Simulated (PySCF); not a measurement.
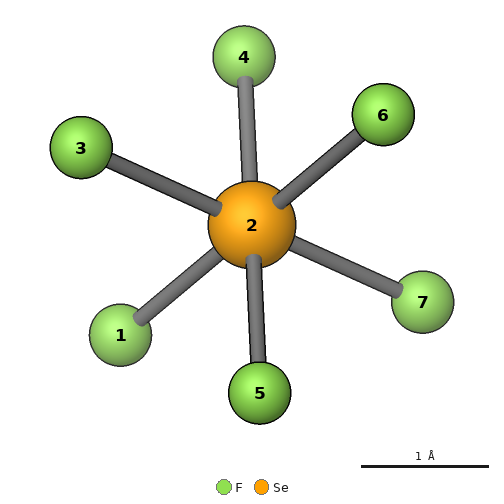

Orthographic view with a scale bar. Computed geometry: PBE0-D3(BJ)/def2-SVP optimisation. No frequency run is at hand to confirm it as a minimum.

Write Cartesian coordinates in Å in the frame of the picture: x to the right, y up, z towards the viewer, origin at the mean of the atomic positions.

```xyz
7
SeF6
F   -1.04  -0.87  -1.03
Se   0.00   0.00   0.00
F   -1.35   0.61   0.84
F   -0.06   1.33  -1.07
F    0.06  -1.33   1.06
F    1.04   0.87   1.03
F    1.35  -0.61  -0.84
```

Timing: the PBE0-D3(BJ)/def2-SVP geometry optimisation behind this (7 atoms in its input) took 67 s of wall time on one thread of Arm Neoverse V1, with a peak memory of 0.5 GiB. The host was shared with other jobs.
